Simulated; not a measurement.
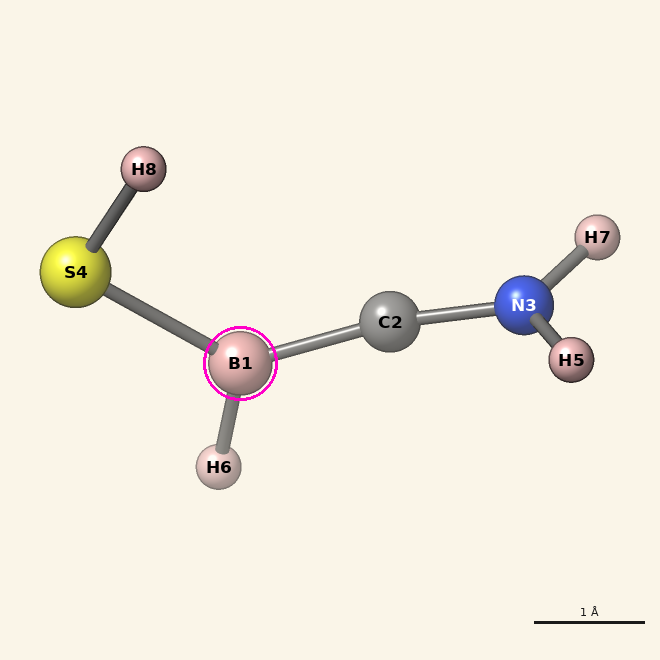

Orthographic view. Atoms fade into the background with distance from the viewer. The computed structure is the end point of a PBE-D4/def2-SVP optimisation. No frequency run is at hand to confirm it as a minimum.

Name the neighbours of the circled atom.

Answer. The circled atom is B1; it is bonded to C2, S4, H6.

Of N3 and H5, which is nearer the viewer?

Answer. H5; the bond to N3 points away from the viewer, so it looks shorter than its 1.04 Å.

Which atom is farthest from the viewer?

Answer. H6, 1.2 Å behind the mean position.

What is the shortest path along bonds from the circled atom to H7?

Answer. B1–C2–N3–H7, 3 bonds; through space the two are 3.45 Å apart.

The run behind this (8 atoms in its input) took 24 s on 2 threads of Arm Neoverse V2. The host was shared, and the program was a development build.
